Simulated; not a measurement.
```sh
dft run in.yaml --threads 2 --pin off --events-out ev --progress --plain --max-ram 4352MiB
```

```yaml
crystal:
  periodic: [false, false, false]
  atoms:
    - {symbol: N, position_ang: [0.661374, 1.337431, -0.684881]}
    - {symbol: C, position_ang: [-0.113924, -1.620491, 0.807868]}
    - {symbol: Ge, position_ang: [-1.768970, -1.220139, 1.004943]}
    - {symbol: H, position_ang: [0.925780, -1.906656, 0.699346]}
    - {symbol: H, position_ang: [0.017283, 1.397555, -1.467953]}
    - {symbol: H, position_ang: [0.419123, 0.445293, -0.232072]}
    - {symbol: H, position_ang: [0.342297, 2.041449, -0.025930]}
basis:
  gaussian: {orbitals: "def2-TZVPPD.json"}
total_charge: -1
hamiltonian: {xc: r2scan, dispersion: d4}
```

Describe the molecule in this file.

Formula CH4GeN(-). Judged by distances it falls into 2 fragments: NH3, CHGe. The point group is Cs. Coordination: 1 N trigonal pyramidal; 1 C linear.

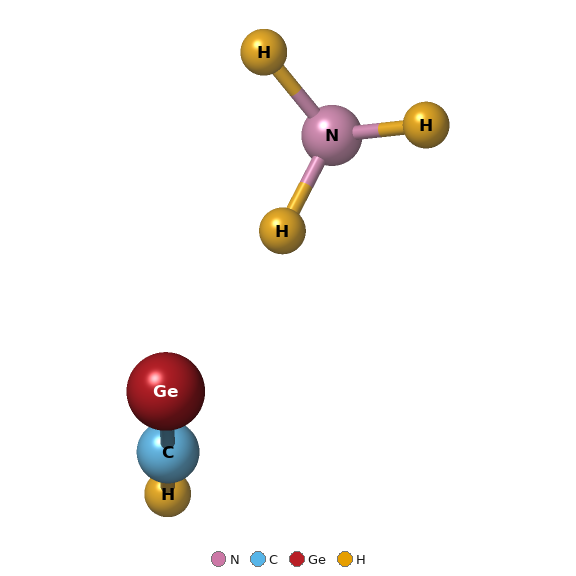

Run time: the r2SCAN-D4/def2-TZVPPD run behind this (7 atoms in its input) took 3.8 s of wall time on 2 threads of Arm Neoverse V2. The host was shared, and the program was a development build.
